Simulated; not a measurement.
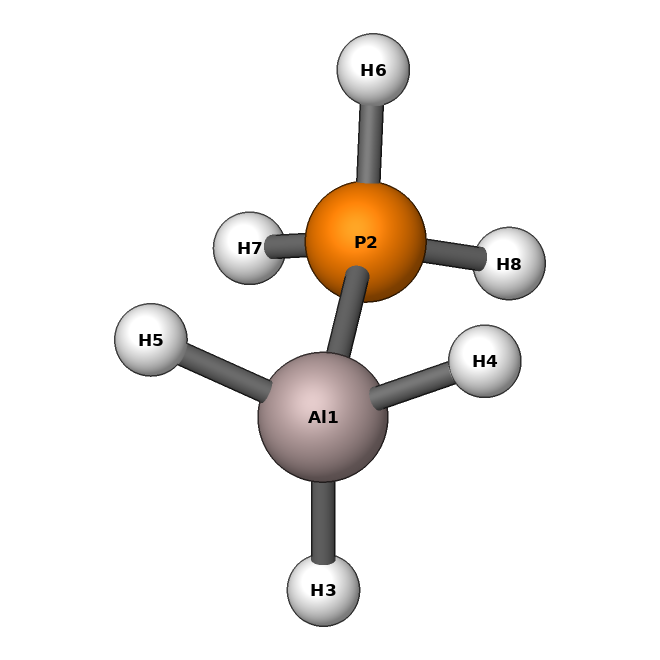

The questions are on Mulliken charges. The computed structure is the end point of a PBE0-D4/def2-TZVP optimisation. Properties computed with RKS PBE-D4/def2-TZVPP.

Which atom carries the highest charge (most positive or least negative)?

Al1 (0.21 e).

And the lowest?

H3, H4, H5 (−0.15 e).

List the Mulliken charges.

| atom | value (e) |
| --- | --- |
| Al1 | 0.21 |
| P2 | 0.01 |
| H3 | −0.15 |
| H4 | −0.15 |
| H5 | −0.15 |
| H6 | 0.08 |
| H7 | 0.08 |
| H8 | 0.08 |

Mulliken values depend strongly on the basis set and can even reverse the polarity of a bond.

The PBE-D4/def2-TZVPP single point behind this (8 atoms in its input) took 1 s (wall time) on 4 threads of Arm Neoverse V1. The host was shared with other jobs. The program was a development build.
